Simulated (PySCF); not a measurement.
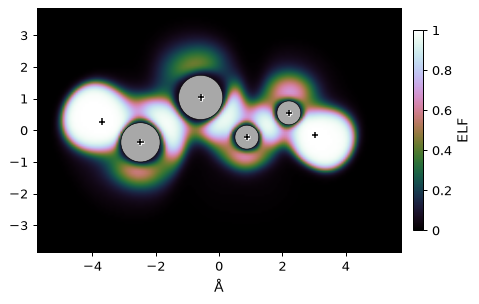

The ELF on a plane through atoms (crosses mark nuclei in the plane; grey discs cover the cores).

Method: PBE0/pcSseg-1, SCF density, gas phase, non-relativistic in PySCF.

Candidates:
A. C4H2F3O2 (SMILES O=C([O-])/C(F)=C/C(F)F) (charge −1)
B. C6H7FN2 (SMILES N#CC/C=N/C/C=C/F)
C. C4H14PSi (SMILES CC(C)(C)[SiH2][PH3+]) (charge +1)

**Which system is this?**

Candidate C: C4H14PSi on the plane of atoms C2, C4 and H15, which holds C, Si, P and H. C–C (1.53 Å): the ELF peaks at about 0.95 between the atoms; localised, covalent bonding. C–Si (1.92 Å): the ELF peaks at about 0.95 between the atoms; a covalent bond.

Timing: 3 timed runs behind this (PBE0/pcSseg-1 NMR shielding; inputs of 11 to 20 atoms) needed 28 to 45 s of wall time each, on one thread of various Intel Xeon processors. The hosts were shared with other jobs, which can slow a run.
